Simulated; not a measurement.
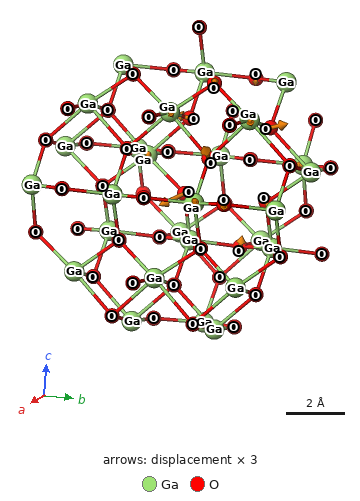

This is a relaxation of a defect cell of composition Ga63O96 (cell charge −1). The starting structure is drawn; orange arrows show the displacements, magnified 3 times.

The picture is a ball-and-stick view of the atoms within 5.8 Å of the atom that moves most (axes of the cell of the calculation (origin shifted)), seen slightly off an axis.

These are results of an electronic-structure code, DFT, PBEsol, PAW, plane waves, not measurements. (plane-wave cutoff 420 eV; k-point mesh 1 × 1 × 1; mesh shifted by (0.25, 0.25, 0.25); collinear spin; atoms relaxed in a fixed cell; force threshold 0.03 eV/Å; at most 80 steps)

Q: What happened in the run?

A: The atom that moves furthest is an O atom (0.37 Å along [2 −2 −1]). By element the largest moves are O 0.37 Å, Ga 0.10 Å. The cell stays as it was. Near-neighbour distances that change, for instance: Ga–O 2.116 → 1.940 Å, Ga–O 1.856 → 1.968 Å, Ga–O 2.039 → 1.937 Å, Ga–O 1.905 → 2.003 Å. Bond angles that change, for instance: O–Ga–O 79.8° → 94.0°, O–Ga–O 116.4° → 130.0°, O–Ga–O 80.5° → 94.1°. The energy falls by 2.827 eV per cell of the calculation in 4 geometry steps. The largest force component goes from 2.1 to 0.029 eV/Å. Cost: 18 s on 1 × NVIDIA GB200 with 8 threads of Arm Neoverse-V2, peak memory 2.4 GiB.

Limits of the set-up: the cell is charged, on a uniform background, and energies carry no finite-size correction.
